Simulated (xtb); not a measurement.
Frequency calculation of CH$_{5}$ClGeN (part 1 of 2)

- system: CH$_{5}$ClGeN, multiplicity 2, SMILES C[N][GeH2][Cl]
- method: GFN2-xTB (xtb 6.7.1)

The geometry was optimised with GFN2-xTB.

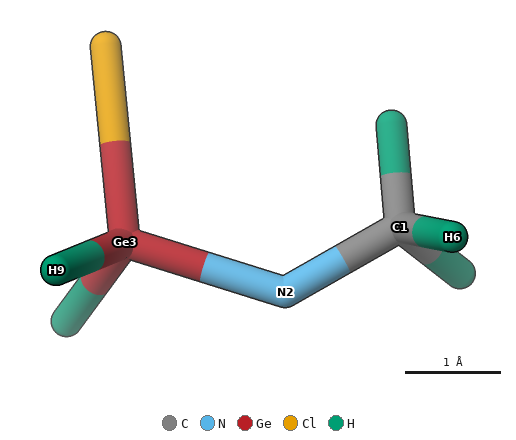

Figure 1. The structure as given in the input (stick view, seen at a tilt; atoms are numbered from 1 in the order of the input). Sticks mark near contacts. Bond lengths as drawn: Cl–Ge 2.12 Å, C–H 1.10 Å, C–N 1.40 Å, Ge–H 1.51 Å and Ge–N 1.78 Å.

## The input (mol.coord)
```
$coord
      0.649309896421      2.253555095400     -1.504826707562  c
      1.328364082044      0.461074277147      0.313108721589  n
     -0.322935297437     -2.165229296335      1.602242089286  ge
     -3.996884137151     -2.658882451871      0.091406052648  cl
      2.043115194162      2.214929093413     -3.042685827782  h
      0.806554007252      4.149233857318     -0.673536185339  h
     -1.250129420485      2.016526747588     -2.302328926677  h
      1.237619433540     -4.495620655962      1.096381302985  h
     -0.494975963823     -1.775567769437      4.420220583590  h
$end
```

## File input.inp
```
$chrg 0
$spin 1
$hess
   step=0.001
$end
```

Run on 1 thread of Intel Xeon @ 2.70GHz, 189 GiB of memory available, shared host.

Launched with:
```bash
xtb mol.coord --hess --input input.inp | tee run.log
```

## What the program printed
```
* xtb version 6.7.1
   ID    Z sym.   atoms
    1    6 c      1
    2    7 n      2
    3   32 ge     3
    4   17 cl     4
    5    1 h      5-9

           -------------------------------------------------
          |                Calculation Setup                |
           -------------------------------------------------

          program call               : xtb mol.coord --hess --input input.inp
          coordinate file            : mol.coord
          omp threads                :                     1

           -------------------------------------------------
          |                 G F N 2 - x T B                 |
           -------------------------------------------------

      * Hamiltonian:
        H0-scaling (s, p, d)           1.850000    2.230000    2.230000
        zeta-weighting                 0.500000
      * Dispersion:
        s8                             2.700000
        a1                             0.520000
        a2                             5.000000
        s9                             5.000000
      * Repulsion:
        kExp                           1.500000    1.000000
        rExp                           1.000000
      * Coulomb:
        alpha                          2.000000
        third order                    shell-resolved
        anisotropic                    true
        a3                             3.000000
        a5                             4.000000
        cn-shift                       1.200000
        cn-exp                         4.000000
        max-rad                        5.000000

          ...................................................
          :                      SETUP                      :
          :.................................................:
          :  # basis functions                  33          :
          :  # atomic orbitals                  31          :
          :  # shells                           15          :
          :  # electrons                        25          :
          :  max. iterations                   250          :
          :  Hamiltonian                  GFN2-xTB          :
          :  restarted?                      false          :
          :  GBSA solvation                  false          :
          :  PC potential                    false          :
          :  electronic temp.          300.0000000     K    :
          :  accuracy                    1.0000000          :
          :  -> integral cutoff          0.2500000E+02      :
          :  -> integral neglect         0.1000000E-07      :
          :  -> SCF convergence          0.1000000E-05 Eh   :
          :  -> wf. convergence          0.1000000E-03 e    :
          :  Broyden damping             0.4000000          :
          :  net charge                          0          :
          :  unpaired electrons                  1          :
          ...................................................

 iter      E             dE          RMSdq      gap      omega  full diag
   1    -13.7920940 -0.137921E+02  0.636E+00    4.01       0.0  T
   2    -13.6281685  0.163925E+00  0.735E+00    8.05       1.0  T
   3    -14.1445300 -0.516361E+00  0.233E+00    6.07       1.0  T
   4    -14.1322719  0.122581E-01  0.202E+00    6.85       1.0  T
   5    -14.1406791 -0.840713E-02  0.101E+00    6.65       1.0  T
   6    -14.1460515 -0.537245E-02  0.300E-01    6.48       1.0  T
   7    -14.1467782 -0.726718E-03  0.175E-01    6.39       1.0  T
   8    -14.1468005 -0.222903E-04  0.123E-01    6.35       1.0  T
   9    -14.1468259 -0.253265E-04  0.412E-02    6.34       1.0  T
  10    -14.1468281 -0.227172E-05  0.286E-02    6.34       1.2  T
  11    -14.1468290 -0.900590E-06  0.153E-02    6.34       2.2  T
  12    -14.1468295 -0.524003E-06  0.103E-02    6.35       3.2  T
  13    -14.1468298 -0.257725E-06  0.425E-03    6.35       7.8  T
  14    -14.1468299 -0.566070E-07  0.189E-03    6.35      17.6  T
  15    -14.1468299 -0.366249E-08  0.508E-04    6.35      65.6  T
  16    -14.1468299 -0.546624E-09  0.612E-04    6.35      54.5  T

   *** convergence criteria satisfied after 16 iterations ***

         #    Occupation            Energy/Eh            Energy/eV
      -------------------------------------------------------------
         1        2.0000           -1.0488742             -28.5413
       ...           ...                  ...                  ...
         7        2.0000           -0.4822034             -13.1214
         8        2.0000           -0.4598020             -12.5118
         9        2.0000           -0.4559988             -12.4084
        10        2.0000           -0.4337671             -11.8034
        11        2.0000           -0.4271553             -11.6235
        12        1.8835           -0.3806566             -10.3582
        13        1.1165           -0.3768063             -10.2534 (HOMO)
        14                         -0.1435736              -3.9068 (LUMO)
        15                         -0.0966230              -2.6292
        16                         -0.0706458              -1.9224
        17                         -0.0590862              -1.6078
        18                          0.0233739               0.6360
       ...                                ...                  ...
        31                          1.0568285              28.7578
      -------------------------------------------------------------
                  HL-Gap            0.2332328 Eh            6.3466 eV
             Fermi-level           -0.3194607 Eh           -8.6930 eV

 SCC (total)                   0 d,  0 h,  0 min,  0.011 sec
 SCC setup                      ...        0 min,  0.000 sec (  0.931%)
 Dispersion                     ...        0 min,  0.000 sec (  0.762%)
 classical contributions        ...        0 min,  0.000 sec (  0.166%)
 integral evaluation            ...        0 min,  0.001 sec ( 13.239%)
 iterations                     ...        0 min,  0.006 sec ( 56.115%)
 molecular gradient             ...        0 min,  0.003 sec ( 27.137%)
 printout                       ...        0 min,  0.000 sec (  1.512%)

         :::::::::::::::::::::::::::::::::::::::::::::::::::::
         ::                     SUMMARY                     ::
         :::::::::::::::::::::::::::::::::::::::::::::::::::::
         :: total energy             -14.058195698526 Eh    ::
         :: gradient norm              0.000026174932 Eh/a0 ::
         :: HOMO-LUMO gap              6.346586395929 eV    ::
         ::.................................................::
         :: SCC energy               -14.146824770400 Eh    ::
         :: -> isotropic ES            0.006938804284 Eh    ::
         :: -> anisotropic ES          0.001916748491 Eh    ::
         :: -> anisotropic XC          0.007380683990 Eh    ::
         :: -> dispersion             -0.005135956465 Eh    ::
         :: repulsion energy           0.088629071874 Eh    ::
         :: add. restraining           0.000000000000 Eh    ::
         :: total charge              -0.000000000000 e     ::
         :::::::::::::::::::::::::::::::::::::::::::::::::::::

           -------------------------------------------------
          |                Numerical Hessian                |
           -------------------------------------------------
step length          :   0.00100
SCC accuracy         :   0.30000
Hessian scale factor :   1.00000
frozen atoms in %    :   0.00000    0
RMS gradient         :   0.00003
estimated CPU  time      0.01 min

writing file <hessian>.

 projected vibrational frequencies (cm⁻¹)
eigval :       -0.00    -0.00     0.00     0.00     0.00     0.00
eigval :       87.66    90.78    98.10   252.36   355.04   392.31
eigval :      540.65   552.15   657.33   796.02   988.57  1029.00
eigval :     1197.60  1360.61  1392.33  1427.42  1892.78  1903.87
eigval :     2853.12  2873.08  2895.24
           -------------------------------------------------
          |                Property Printout                |
           -------------------------------------------------

    * Orbital Energies and Occupations

         #    Occupation            Energy/Eh            Energy/eV
      -------------------------------------------------------------
         1        2.0000           -1.0488759             -28.5414
         2        2.0000           -0.6479573             -17.6318
         3        2.0000           -0.6323758             -17.2078
         4        2.0000           -0.5648248             -15.3697
         5        2.0000           -0.5172142             -14.0741
         6        2.0000           -0.5143917             -13.9973
         7        2.0000           -0.4822048             -13.1215
         8        2.0000           -0.4598051             -12.5119
         9        2.0000           -0.4560015             -12.4084
        10        2.0000           -0.4337694             -11.8035
        11        2.0000           -0.4271582             -11.6236
        12        1.8834           -0.3806561             -10.3582
        13        1.1166           -0.3768079             -10.2535 (HOMO)
        14                         -0.1435795              -3.9070 (LUMO)
        15                         -0.0966264              -2.6293
        16                         -0.0706501              -1.9225
        17                         -0.0590888              -1.6079
        18                          0.0233710               0.6360
        19                          0.0248715               0.6768
        20                          0.0267112               0.7268
        21                          0.0337638               0.9188
        22                          0.0695377               1.8922
        23                          0.0722360               1.9656
        24                          0.0799964               2.1768
       ...                                ...                  ...
        31                          1.0568241              28.7576
      -------------------------------------------------------------
                  HL-Gap            0.2332284 Eh            6.3465 eV
             Fermi-level           -0.3194629 Eh           -8.6930 eV
```
